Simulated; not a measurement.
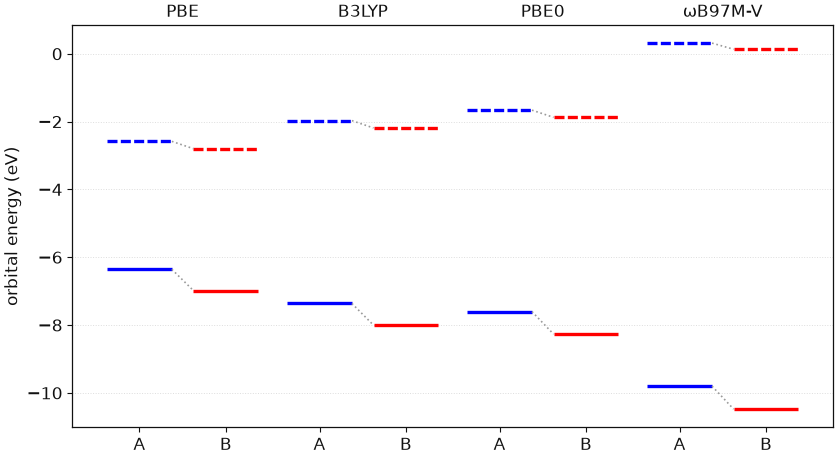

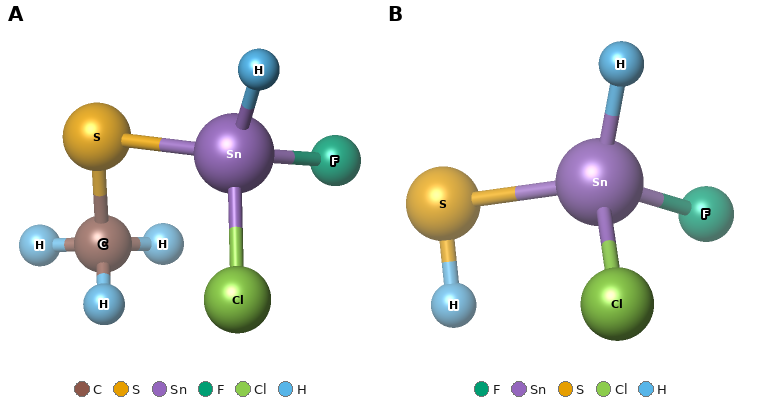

One change: A, CH₄ClFSSn (SMILES C[S][Sn@H]([F])[Cl]), becomes B, SnH₂SClF (SMILES [F][Sn@@H]([SH])[Cl]). CH₃ on S is replaced by H. HOMO (solid) and LUMO (dashed) computed in def2-TZVPP at PBE0-D4/def2-TZVP geometries, both minima by their frequencies, gas phase. Empty levels above zero depend strongly on the basis.

Q: What does the change do to HOMO and LUMO?

A: PBE: the HOMO falls by 0.63 eV, the LUMO falls by 0.22 eV, and the separation goes from 3.77 to 4.18 eV. B3LYP: the HOMO falls by 0.64 eV, the LUMO falls by 0.22 eV, and the separation goes from 5.39 to 5.82 eV. PBE0: the HOMO falls by 0.67 eV, the LUMO falls by 0.21 eV, and the separation goes from 5.94 to 6.39 eV. ωB97M-V: the HOMO falls by 0.68 eV, the LUMO falls by 0.18 eV, and the separation goes from 10.12 to 10.61 eV.

Q: Do the functionals agree on the effect?

A: They agree on the direction for both levels; the HOMO shift lies between −0.68 and −0.63 eV and the LUMO shift between −0.22 and −0.18 eV, while the separations themselves differ by up to 6.4 eV between functionals.

Known limits of this run: core potentials past krypton; spin-orbit coupling is left out, and with Sn it can shift these values; one conformer of each flexible molecule.
